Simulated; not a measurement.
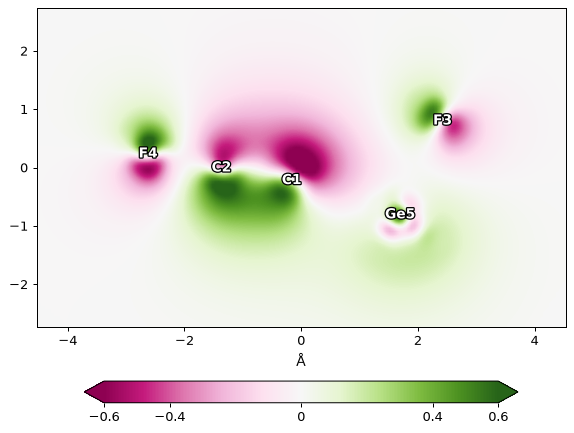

Figure. C₂F₂Ge. The HOMO−1 on the molecular plane (values in Å⁻³ᐟ²; the overall sign is arbitrary).

Geometry: B3LYP-D3(BJ)/def2-SVP.

Method: isolated molecule in a Gaussian basis; Kohn-Sham density functional theory, functional PBE0.

```csv
atom,x (Å),y (Å),z (Å)
C,0.3506,-0.0890,-0.0539
C,0.8418,0.0345,-1.1663
F,-1.8413,-0.8183,1.5029
F,1.3405,0.1580,-2.3312
Ge,-0.2159,-0.2010,1.8119
```

### What is the character of this orbital?

By Hirshfeld shares it lies mainly on C1 (about 40 %), C2 (about 30 %), Ge5 (about 20 %) and F4 (about 10 %); it is symmetric in the molecular plane (an in-plane orbital: σ, lone-pair or in-plane π type). Its energy is −8.56 eV.

Run time: the run behind this (5 atoms in its input) took 13 s of wall time on one thread of Arm Neoverse V1. The host was shared, so the time is rough. The program was a development build.
